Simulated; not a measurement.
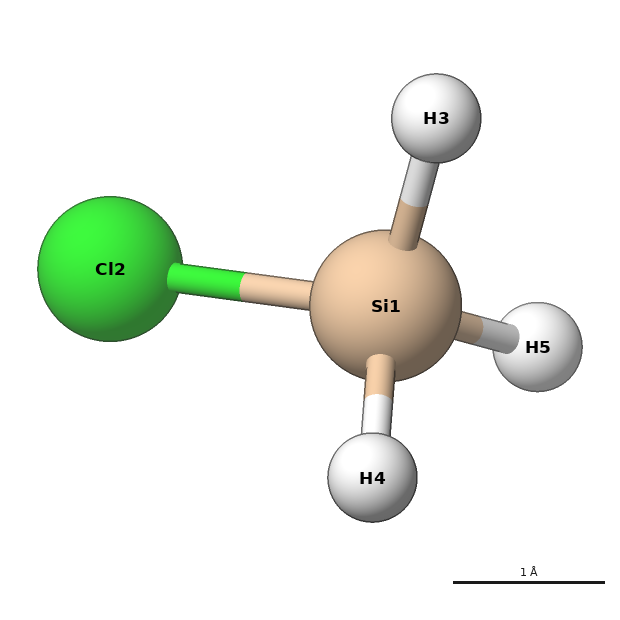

The atoms are numbered. Computed geometry: PBE0-D4/def2-TZVP optimisation.

Give the bond lengths.

```tsv
bond	length (Å)
Si1–Cl2	2.054
Si1–H3	1.481
Si1–H4	1.481
Si1–H5	1.481
```

The PBE0-D4/def2-TZVP relaxation behind this (5 atoms in its input) took 3.1 s on 4 threads of Intel Xeon at 2.7 GHz. The host was shared, so the time is rough. The program was a development build.
